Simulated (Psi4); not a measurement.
**TiH4O4 (SMILES O[Ti](O)(O)O): wB97M-V/def2-SVP**

Aim: the vertical ionisation energy of TiH4O4 at wB97M-V/def2-SVP, from 2 runs. 

Program for the calculation: Psi4 1.11.

## (1) The system as given

TiH4O4 has 9 atoms, charge 0, and is taken as a singlet. As SMILES, `O[Ti](O)(O)O`. Geometry: relaxed at PBE0-D4/def2-TZVP. This is one conformer, not always the lowest.

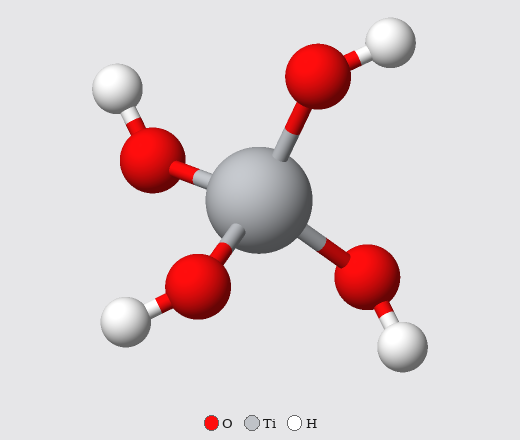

Viewed from a chosen angle; oxygen red, titanium light grey, hydrogen white.

## (2) A single-point energy at wB97M-V/def2-SVP

calc.inp reads:

```
memory 2.2 GB

molecule {
  O
  Ti 1 R2
  O 2 R3 1 A3
  O 2 R4 1 A4 3 D4
  O 2 R5 1 A5 3 D5
  H 1 R6 2 A6 5 D6
  H 3 R7 2 A7 5 D7
  H 4 R8 2 A8 5 D8
  H 5 R9 2 A9 1 D9

  R2 = 1.801112
  R3 = 1.801132
  A3 = 108.51658
  R4 = 1.80113
  A4 = 109.94322
  D4 = -120.28766
  R5 = 1.801072
  A5 = 109.95917
  D5 = 120.28951
  R6 = 0.957898
  A6 = 129.53955
  D6 = -107.41344
  R7 = 0.9579
  A7 = 129.52252
  D7 = 12.02865
  R8 = 0.957948
  A8 = 129.54218
  D8 = -132.29936
  R9 = 0.957931
  A9 = 129.57975
  D9 = -11.98708
  symmetry c1
}

set reference rks
set puream true
set e_convergence 1e-09
set d_convergence 1e-08
set scf_type pk
set dft_radial_points 99
set dft_spherical_points 590

e, wfn = energy("wb97m-v/def2-SVP", return_wfn=True)
```

Run with:

```sh
$ psi4 calc.inp calc.out -n 1
```

calc.out:

```text
[...]
  Running in c1 symmetry.
[...]
  Nuclear repulsion =  327.335103363792427
[...]
  Multiplicity = 1
[...]
  Nalpha       = 29
  Nbeta        = 29
[...]
    Number of basis functions: 107
[...]
   @RKS iter   1: -1151.72507512244124   -1.21325e+00   1.25139e-02 ADIIS/DIIS
[...]
   @RKS iter  14: -1152.47989981740625   -5.68434e-12   2.58209e-09 DIIS
[...]
    Orbital Energies [Eh]
    ---------------------
    Doubly Occupied:
       1A   -179.382738     2A    -20.207268     3A    -19.327304
       4A    -19.327275     5A    -19.327259     6A    -19.327254
       7A    -16.852667     8A    -16.852294     9A    -16.852294
      10A     -2.566009    11A     -1.663544    12A     -1.661578
      13A     -1.661573    14A     -1.073551    15A     -1.062010
      16A     -1.061651    17A     -1.061642    18A     -0.585501
      19A     -0.585236    20A     -0.585218    21A     -0.581104
      22A     -0.464666    23A     -0.456358    24A     -0.447366
      25A     -0.435918    26A     -0.435913    27A     -0.404995
      28A     -0.404355    29A     -0.404341
[...]
  @RKS Final Energy: -1152.47989981740625
   => Energetics <=
    Nuclear Repulsion Energy =            327.3351033637924274
    One-Electron Energy =               -2232.8272365388302205
    Two-Electron Energy =                 811.5908477180955742
    DFT Exchange-Correlation Energy =     -58.8137048208186286
    Empirical Dispersion Energy =           0.0000000000000000
    VV10 Nonlocal Energy =                  0.2350904603550515
    Total Energy =                      -1152.4798998174060216
[...]
 Multipole Moments:
 ------------------------------------------------------------------------------------
     Multipole            Electronic (a.u.)      Nuclear  (a.u.)        Total (a.u.)
 ------------------------------------------------------------------------------------
 L = 1.  Multiply by 2.5417464519 to convert [e a0] to [Debye]
 Dipole X            :          0.0004556           -0.0002321            0.0002236
 Dipole Y            :          0.0000301            0.0006527            0.0006828
 Dipole Z            :         -0.0003563            0.0007683            0.0004120
 Magnitude           :                                                    0.0008282
[...]
```

Run time: 5.4 min. Hardware: 1 thread of AMD EPYC 7R43 (Zen 3), shared host; peak memory 1.1 GiB.

## (3) The doublet cation, same level

run_ase.py reads:

```python
import numpy as np
from ase.calculators.psi4 import Psi4
from ase import Atoms

atoms = Atoms(['O', 'Ti', 'O', 'O', 'O', 'H', 'H', 'H', 'H'], positions=[
    [-0.125250, 1.268390, -1.272730],
    [0.000070, 0.000090, -0.000050],
    [1.651710, -0.715310, -0.066120],
    [-1.235630, -1.279200, -0.283830],
    [-0.290490, 0.726280, 1.622320],
    [-0.813470, 1.413950, -1.922910],
    [2.270980, -0.885970, 0.644480],
    [-1.123140, -2.176250, -0.600550],
    [-0.334770, 1.648010, 1.879390],
])
calc = Psi4(atoms=atoms, method='wb97m-v', basis='def2-SVP', memory='2200MB', num_threads=1, charge=1, multiplicity=2, label='h4o4ti', reference='uks')
calc.psi4.set_options({'puream': True, 'e_convergence': 1e-09, 'd_convergence': 1e-08, 'scf_type': 'pk', 'dft_radial_points': 99, 'dft_spherical_points': 590, 'maxiter': 100})
atoms.calc = calc

print(f'energy: {atoms.get_potential_energy():.6f} eV')
```

Run with:

```sh
$ python run_ase.py
```

h4o4ti.dat:

```text
[...]
  Running in c1 symmetry.
[...]
  Nuclear repulsion =  327.335093136810826
[...]
  Multiplicity = 2
[...]
  Nalpha       = 29
  Nbeta        = 28
[...]
    Number of basis functions: 107
[...]
   @UKS iter   1: -1151.46352785877866   -9.54859e-01   1.06456e-02 ADIIS/DIIS
[...]
   @UKS iter  38: -1152.07101382867563   -6.09361e-11   8.46235e-09 DIIS
[...]
   @S^2 Observed:                7.962500340E-01
[...]
    Orbital Energies [Eh]
    ---------------------
    Alpha Occupied:
       1A   -179.617743     2A    -20.439850     3A    -19.652346
       4A    -19.652192     5A    -19.540583     6A    -19.540524
       7A    -17.085402     8A    -17.085384     9A    -17.084998
      10A     -2.800768    11A     -1.901468    12A     -1.898009
      13A     -1.893748    14A     -1.379426    15A     -1.372741
      16A     -1.273144    17A     -1.267271    18A     -0.878440
      19A     -0.877886    20A     -0.793667    21A     -0.791962
      22A     -0.774563    23A     -0.744942    24A     -0.735239
      25A     -0.729600    26A     -0.664422    27A     -0.640980
      28A     -0.632449    29A     -0.608441
    Alpha Virtual:
[...]
  @UKS Final Energy: -1152.07101382867563
   => Energetics <=
    Nuclear Repulsion Energy =            327.3350931368108263
    One-Electron Energy =               -2218.5591143058081798
    Two-Electron Energy =                 797.5223815750960057
    DFT Exchange-Correlation Energy =     -58.6017196537041301
    Empirical Dispersion Energy =           0.0000000000000000
    VV10 Nonlocal Energy =                  0.2323454189296527
    Total Energy =                      -1152.0710138286756319
[...]
 Multipole Moments:
 ------------------------------------------------------------------------------------
     Multipole            Electronic (a.u.)      Nuclear  (a.u.)        Total (a.u.)
 ------------------------------------------------------------------------------------
 L = 1.  Multiply by 2.5417464519 to convert [e a0] to [Debye]
 Dipole X            :         -0.7525929           -0.0006373           -0.7532301
 Dipole Y            :         -0.2726062           -0.0005809           -0.2731871
 Dipole Z            :          0.6590902            0.0005717            0.6596620
 Magnitude           :                                                    1.0378539
[...]
```

Standard output:

```text
energy: -31349.449085 eV
```

Wall time 17 min (1 thread of AMD EPYC 7R43 (Zen 3), shared host); peak memory 1.2 GiB.

## (4) What came out

At wB97M-V/def2-SVP:

```
                                          quantity           value
                      singlet TiH4O4: total energy  -1152.47990 Eh
                     singlet TiH4O4: dipole moment          0.00 D
                       singlet TiH4O4: HOMO energy       -11.00 eV
                       singlet TiH4O4: LUMO energy         0.79 eV
                     singlet TiH4O4: HOMO–LUMO gap        11.79 eV
                      doublet cation: total energy  -1152.07101 Eh
doublet cation: HOMO energy (highest over α and β)       -16.52 eV
 doublet cation: LUMO energy (lowest over α and β)       -11.23 eV
                              doublet cation: ⟨S²⟩           0.796
vertical ionisation energy (to the doublet cation)       11.126 eV
```

In words: The vertical ionisation energy comes to 11.13 eV (1074 kJ/mol). −ε(HOMO) before ionisation, 11.00 eV, is 0.12 eV below this ionisation energy.
